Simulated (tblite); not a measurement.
**Geometry relaxation of C$_{9}$H$_{11}$B**

C$_{9}$H$_{11}$B, SMILES C=CCC1=CC=CBC=C1, computed with GFN2-xTB geometry optimisation, gas phase (tblite 0.8.0).

It belongs to a series of runs on one base structure; here: H on C replaced by allyl.

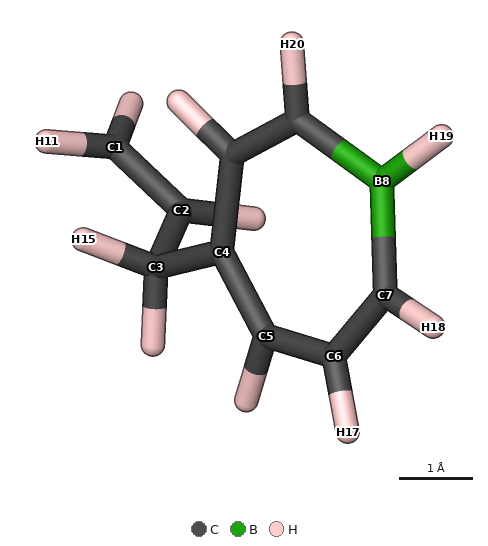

The starting structure (stick view, seen at a tilt; atoms are numbered from 1 in the order of the input). Bond lengths as drawn: B–C 1.56 to 1.57 Å, B–H 1.19 Å, C–C 1.33 to 1.49 Å and C–H 1.08 to 1.13 Å.

### The input
```
{"job": {"kind": "relax", "xc": "GFN2-xTB", "basis": "xTB"}, "charge": 0, "multiplicity": 1}
C      3.460300     0.717800     0.062800
C      2.453500    -0.075500     0.500500
C      1.553600    -0.678500    -0.486400
C      0.118400    -0.300200    -0.331900
C     -0.653800    -1.391900    -0.114000
C     -2.076800    -1.527100     0.085400
C     -2.974200    -0.587800     0.362200
B     -2.637000     0.933900     0.531700
C     -1.405800     1.685400    -0.049600
C     -0.265500     1.094400    -0.388500
H      3.517000     0.878400    -1.008700
H      4.143300     1.176100     0.765500
H      2.341800    -0.272000     1.600100
H      1.699300    -1.766300    -0.457800
H      1.845200    -0.242000    -1.482600
H     -0.121600    -2.351500    -0.099500
H     -2.516000    -2.511700     0.023300
H     -3.997300    -0.917400     0.485100
H     -3.506200     1.621300     0.955200
H     -1.478500     2.761000    -0.179300
H      0.491600     1.770700    -0.774000
```

The first line tells a small driver script what to run in tblite; the rest is the geometry in Å.

Run on 1 CPU thread, shared host.

Command:
```bash
OMP_NUM_THREADS=1 python <driver script> task.json out
```

### What the program printed
```
step      E/eV     max force
  0    -707.28695    2.707
  1    -707.52137    1.856
  2    -707.61249    0.880
  3    -707.67851    0.554
  4    -707.72857    0.492
  5    -707.75401    0.391
  6    -707.77453    0.348
  7    -707.79025    0.299
  8    -707.80449    0.264
  9    -707.81560    0.206
 10    -707.82367    0.198
 11    -707.83106    0.194
 12    -707.83935    0.234
 13    -707.84722    0.186
 14    -707.85288    0.165
 15    -707.85673    0.143
 16    -707.85960    0.111
 17    -707.86134    0.077
 18    -707.86224    0.062
 19    -707.86293    0.060
 20    -707.86394    0.108
 21    -707.86553    0.132
 22    -707.86734    0.100
 23    -707.86879    0.097
 24    -707.87001    0.101
 25    -707.87145    0.109
 26    -707.87326    0.132
 27    -707.87509    0.100
 28    -707.87654    0.089
 29    -707.87771    0.086
 30    -707.87893    0.078
 31    -707.88023    0.079
 32    -707.88129    0.077
 33    -707.88200    0.068
 34    -707.88251    0.042
 35    -707.88295    0.045
 36    -707.88330    0.038
 37    -707.88356    0.036
 38    -707.88378    0.030
 39    -707.88398    0.031
 40    -707.88413    0.025
 41    -707.88425    0.021
 42    -707.88437    0.025
 43    -707.88454    0.029
 44    -707.88477    0.035
 45    -707.88502    0.034
 46    -707.88525    0.030
 47    -707.88547    0.035
 48    -707.88568    0.030
 49    -707.88585    0.028
 50    -707.88600    0.025
 51    -707.88614    0.032
 52    -707.88633    0.038
 53    -707.88656    0.041
 54    -707.88679    0.034
 55    -707.88698    0.030
 56    -707.88714    0.029
 57    -707.88732    0.027
 58    -707.88751    0.025
 59    -707.88768    0.026
 60    -707.88781    0.027
 61    -707.88794    0.027
 62    -707.88808    0.028
 63    -707.88823    0.029
 64    -707.88841    0.030
 65    -707.88859    0.026
 66    -707.88875    0.023
 67    -707.88886    0.020
 68    -707.88896    0.021
 69    -707.88906    0.023
 70    -707.88917    0.023
 71    -707.88930    0.027
 72    -707.88945    0.030
 73    -707.88960    0.028
 74    -707.88977    0.026
 75    -707.88993    0.026
 76    -707.89010    0.028
 77    -707.89031    0.038
 78    -707.89056    0.046
 79    -707.89080    0.038
 80    -707.89100    0.037
 81    -707.89116    0.035
 82    -707.89130    0.037
 83    -707.89143    0.042
 84    -707.89156    0.032
 85    -707.89168    0.024
 86    -707.89182    0.023
 87    -707.89191    0.018
 88    -707.89201    0.018
 89    -707.89208    0.018
 90    -707.89213    0.015
 91    -707.89219    0.016
 92    -707.89225    0.015
 93    -707.89229    0.012
 94    -707.89231    0.009
```

### Trajectory as extended XYZ (Å, eV, eV/Å), 5 of the 95 frames kept, from step=0 to step=94
```
21
Properties=species:S:1:pos:R:3:forces:R:3 step=0 energy=-707.28695
C     3.4603    0.7178    0.0628   -1.4400  -1.0000   0.9090
C     2.4535   -0.0755    0.5005    2.0420   1.5510   0.8670
C     1.5536   -0.6785   -0.4864    0.3270   0.6280  -1.4270
C     0.1184   -0.3002   -0.3319   -0.6030  -0.0230   0.7220
C    -0.6538   -1.3919   -0.1140   -1.4150  -0.6580   0.3320
C    -2.0768   -1.5271    0.0854    1.0270  -0.8160  -0.4710
C    -2.9742   -0.5878    0.3622   -0.0010   2.4490   0.3750
B    -2.6370    0.9339    0.5317   -0.7750   0.1200  -0.3260
C    -1.4058    1.6854   -0.0496   -1.7980  -0.6550   0.8200
C    -0.2655    1.0944   -0.3885    1.5490  -0.7160  -0.7350
H     3.5170    0.8784   -1.0087    0.4260   0.2380   0.4020
H     4.1433    1.1761    0.7655   -0.0020  -0.0060  -0.4310
H     2.3418   -0.2720    1.6001   -0.0750   0.0870  -1.2730
H     1.6993   -1.7663   -0.4578   -0.1210   0.2600  -0.2870
H     1.8452   -0.2420   -1.4826    0.0560  -0.7690   0.5320
H    -0.1216   -2.3515   -0.0995   -0.3840   0.2950  -0.0710
H    -2.5160   -2.5117    0.0233    0.5630  -0.5850  -0.0840
H    -3.9973   -0.9174    0.4851   -0.0550   0.0890   0.0600
H    -3.5062    1.6213    0.9552    0.1210  -0.1150   0.0790
H    -1.4785    2.7610   -0.1793    0.0850  -0.1130   0.0290
H     0.4916    1.7707   -0.7740    0.4740  -0.2590  -0.0220
21
Properties=species:S:1:pos:R:3:forces:R:3 step=24 energy=-707.87001
C     3.4846    0.7984    0.0961    0.0470  -0.0480   0.0060
C     2.4753    0.0092    0.4126    0.0200   0.0030  -0.0020
C     1.5669   -0.6613   -0.5762    0.0520  -0.0110   0.0110
C     0.1063   -0.3844   -0.2940    0.0110   0.0020  -0.0600
C    -0.7179   -1.4576   -0.0928   -0.0110   0.0290   0.0130
C    -2.1142   -1.5224    0.1190   -0.0240   0.0000   0.0140
C    -2.9936   -0.5139    0.3785    0.0120  -0.0040   0.0240
B    -2.7161    0.9801    0.4849   -0.0350  -0.0120   0.0010
C    -1.4140    1.5969   -0.0131   -0.0260   0.0040   0.0100
C    -0.2439    0.9910   -0.3487   -0.0020   0.0210   0.0130
H     3.7415    1.0306   -0.9253   -0.0540   0.0090   0.0040
H     4.1226    1.2223    0.8533   -0.0080   0.0470  -0.0210
H     2.2756   -0.2068    1.4548   -0.0920  -0.0220  -0.0350
H     1.7541   -1.7376   -0.5370    0.0040  -0.0280   0.0020
H     1.8068   -0.3183   -1.5864    0.0380   0.0240   0.0060
H    -0.2321   -2.4284   -0.1419   -0.0470   0.0130   0.0000
H    -2.5005   -2.5385    0.0984   -0.0190  -0.0070   0.0230
H    -4.0213   -0.8388    0.5292    0.0590  -0.0270  -0.0020
H    -3.5573    1.6930    0.8957   -0.0140  -0.0160  -0.0290
H    -1.4068    2.6775   -0.1319    0.0540   0.0030   0.0080
H     0.5752    1.6258   -0.6756    0.0360   0.0210   0.0140
21
Properties=species:S:1:pos:R:3:forces:R:3 step=47 energy=-707.88547
C     3.4465    0.8055    0.1054    0.0070   0.0020   0.0080
C     2.4466   -0.0040    0.3978   -0.0130   0.0010  -0.0010
C     1.5728   -0.6783   -0.6179   -0.0080   0.0000  -0.0180
C     0.1113   -0.3941   -0.3385    0.0100  -0.0030   0.0180
C    -0.7184   -1.4625   -0.1268   -0.0030   0.0110  -0.0120
C    -2.1009   -1.5246    0.1597    0.0180  -0.0040   0.0180
C    -2.9799   -0.5115    0.4030    0.0160  -0.0040  -0.0080
B    -2.7208    0.9890    0.4189    0.0080  -0.0010  -0.0010
C    -1.3855    1.5989    0.0053    0.0150  -0.0050   0.0050
C    -0.2141    0.9889   -0.3232    0.0040  -0.0180   0.0080
H     3.7187    1.0342   -0.9126   -0.0220  -0.0020  -0.0110
H     4.0456    1.2700    0.8692    0.0170   0.0000   0.0210
H     2.1939   -0.2155    1.4290    0.0120  -0.0070  -0.0030
H     1.7584   -1.7555   -0.5867   -0.0050   0.0020   0.0000
H     1.8355   -0.3195   -1.6167   -0.0070   0.0010  -0.0130
H    -0.2470   -2.4387   -0.2076   -0.0090   0.0330   0.0090
H    -2.4792   -2.5430    0.2139   -0.0060   0.0040  -0.0100
H    -3.9913   -0.8474    0.6172    0.0020   0.0060   0.0060
H    -3.5900    1.7147    0.7373   -0.0230  -0.0110  -0.0080
H    -1.3381    2.6840   -0.0387   -0.0030   0.0080  -0.0220
H     0.6269    1.6264   -0.5887   -0.0100  -0.0130   0.0140
21
Properties=species:S:1:pos:R:3:forces:R:3 step=70 energy=-707.88917
C     3.4415    0.8042    0.1102   -0.0180   0.0100   0.0020
C     2.4656   -0.0380    0.3930    0.0200  -0.0080  -0.0070
C     1.5701   -0.6730   -0.6293    0.0060   0.0010   0.0040
C     0.1150   -0.3864   -0.3223   -0.0050   0.0070  -0.0150
C    -0.7169   -1.4554   -0.1242   -0.0010   0.0020   0.0050
C    -2.0920   -1.5215    0.1906   -0.0050  -0.0010   0.0210
C    -2.9753   -0.5104    0.4257   -0.0040   0.0150  -0.0120
B    -2.7392    0.9923    0.3643    0.0070   0.0180   0.0020
C    -1.3926    1.6036   -0.0107   -0.0040   0.0090  -0.0020
C    -0.2062    0.9960   -0.2863   -0.0030   0.0050   0.0100
H     3.6649    1.0929   -0.9049    0.0020   0.0020   0.0120
H     4.0614    1.2400    0.8757   -0.0030  -0.0150  -0.0090
H     2.2569   -0.3128    1.4190   -0.0020  -0.0030  -0.0060
H     1.7444   -1.7522   -0.6330    0.0110  -0.0010  -0.0020
H     1.8192   -0.2866   -1.6215   -0.0030   0.0030   0.0030
H    -0.2483   -2.4298   -0.2233    0.0060  -0.0030   0.0020
H    -2.4645   -2.5403    0.2651    0.0030  -0.0130   0.0100
H    -3.9773   -0.8491    0.6769    0.0030   0.0030  -0.0160
H    -3.6334    1.7186    0.6052   -0.0030  -0.0160  -0.0010
H    -1.3475    2.6889   -0.0633    0.0030  -0.0060   0.0110
H     0.6454    1.6360   -0.5072   -0.0100  -0.0090  -0.0130
21
Properties=species:S:1:pos:R:3:forces:R:3 step=94 energy=-707.89231
C     3.4266    0.8001    0.1234   -0.0040  -0.0010   0.0050
C     2.4845   -0.0895    0.3730    0.0030  -0.0020  -0.0020
C     1.5636   -0.6616   -0.6632    0.0000  -0.0010  -0.0020
C     0.1165   -0.3776   -0.3156   -0.0010   0.0040  -0.0010
C    -0.7032   -1.4471   -0.0748    0.0020  -0.0020  -0.0080
C    -2.0759   -1.5159    0.2508    0.0040   0.0000   0.0030
C    -2.9779   -0.5064    0.4103    0.0040   0.0020   0.0020
B    -2.7552    0.9960    0.3026   -0.0030   0.0000   0.0030
C    -1.3945    1.6114   -0.0086   -0.0050   0.0000   0.0010
C    -0.2046    1.0045   -0.2701   -0.0030   0.0050  -0.0050
H     3.6019    1.1773   -0.8718    0.0050  -0.0030   0.0070
H     4.0689    1.1845    0.8973   -0.0030   0.0040   0.0010
H     2.3223   -0.4520    1.3798    0.0030  -0.0030  -0.0010
H     1.7298   -1.7399   -0.7279   -0.0050  -0.0040   0.0000
H     1.7956   -0.2235   -1.6375    0.0010   0.0050  -0.0020
H    -0.2269   -2.4196   -0.1537    0.0010  -0.0070   0.0020
H    -2.4334   -2.5353    0.3781   -0.0020   0.0030   0.0010
H    -3.9818   -0.8467    0.6517    0.0050   0.0070   0.0020
H    -3.6699    1.7164    0.4721   -0.0010  -0.0030   0.0020
H    -1.3447    2.6972   -0.0383   -0.0010  -0.0050  -0.0050
H     0.6494    1.6449   -0.4782    0.0010   0.0020  -0.0020
```

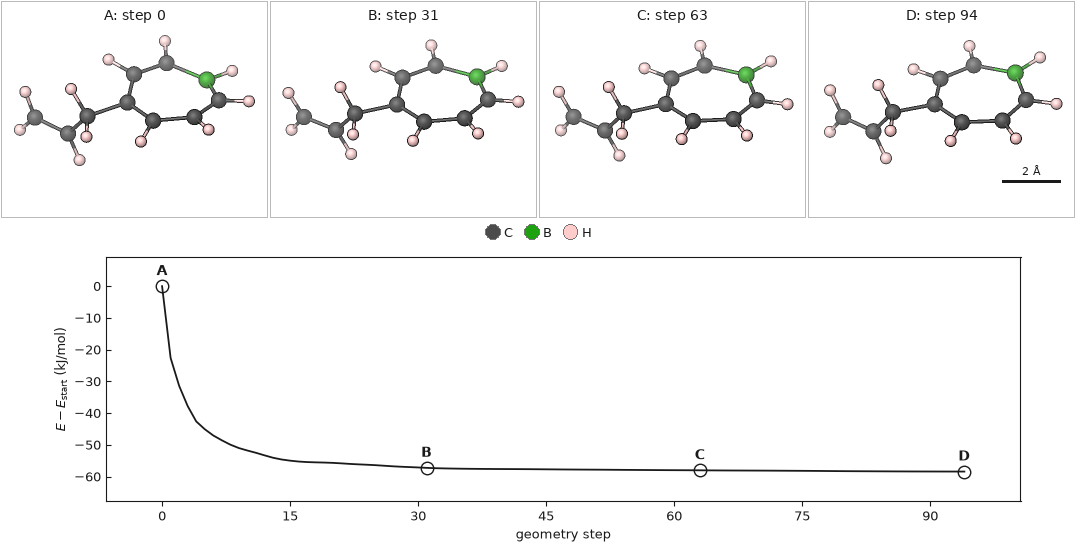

Frames of the relaxation (ball-and-stick view, seen at a tilt) above the curves, on which the letters mark them (steps are counted from 0).

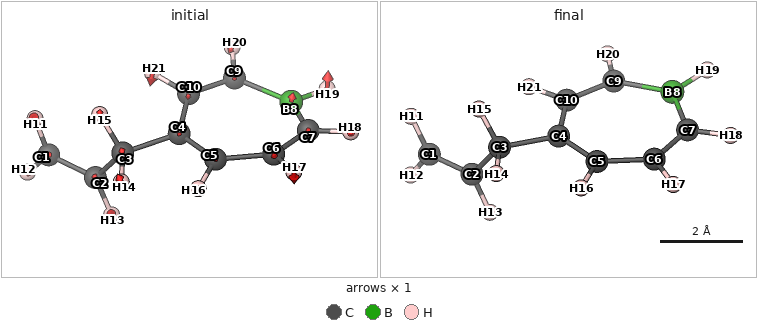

Before (left) and after (right) the relaxation, at one scale (ball-and-stick view, seen at a tilt). The red arrows give the displacements, at true length. The largest move after the best rigid fit is that of H19, 0.53 Å. Largest moves by element: H 0.53 Å, B 0.27 Å, C 0.18 Å. Among the contacts that change: C7–B8 1.568 → 1.523 Å, C2–H13 1.123 → 1.082 Å, C1–C2 1.354 → 1.320 Å, C6–C7 1.328 → 1.363 Å. Among the angles that change: H11–C1–H12 123.1° → 116.2°, C3–C2–H13 121.8° → 115.0°, C3–C4–C5 111.1° → 117.8°. The energy falls by 58.4 kJ/mol in 94 geometry steps. The largest force component goes from 2.4 to 0.008 eV/Å. (Atoms are counted from 1 in the order of the input.)

### Summary

| quantity | value |
| --- | --- |
| outcome | converged |
| total energy | −707.8923 eV |
| wall time | 0.73 s |
| peak memory | 0.18 GiB |

Hardware: one thread of Arm Neoverse V1. The machine was shared with other jobs.
